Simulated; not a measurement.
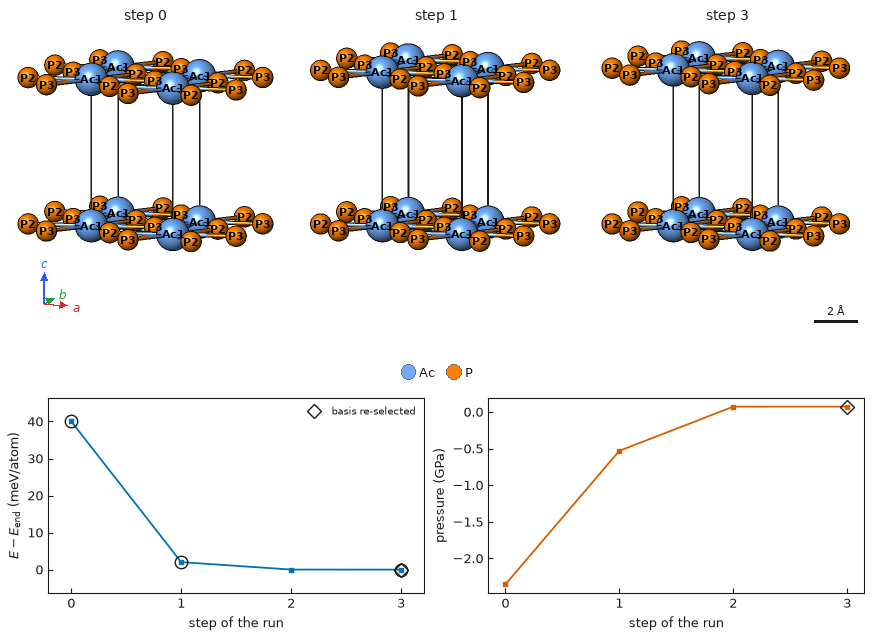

Frames of a relaxation of crystalline AcP2 (built on the CdI2 type), marked on the history of the run. A ball-and-stick model of the cell of the calculation, seen slightly off an axis.

Case: volume 54.586 Å^3/atom.

Computed with an electronic-structure code, DFT PBEsol, scalar-relativistic, plane waves, PAW. Settings: plane-wave cutoff 600 eV; k-point mesh 8 × 8 × 6; occupations gaussian; smearing width 0.05 eV; no spin polarisation; cell relaxed at fixed volume; force threshold 0.04 eV/Å; at most 40 steps.

### What happens along the run?

No atom moves by more than 0.005 Å relative to the cell. The drawn cell changes at constant volume: a = b 5.250 → 5.088 Å (−3.1 %), c 6.861 → 7.303 Å (+6.4 %). Some distances before and after: Ac1–P2 3.031 → 2.938 Å. The space group stays P6/mmm (No. 191). After 2 accepted moves (3 points after the start) the energy has fallen by 40.0 meV per atom. All forces vanish by symmetry, so only the cell relaxes. Pressure: −2.35 GPa at the start and 0.07 GPa at the end. The SCF was repeated once at an unchanged geometry on a basis and grid sized afresh for the cell, which shifted the energy by less than 0.05 meV per atom at most. The run took of the order of 60 core-seconds on a shared host. From step 0 to 1: energy −38.0 meV per atom. From step 1 to 3: energy −2.0 meV per atom.
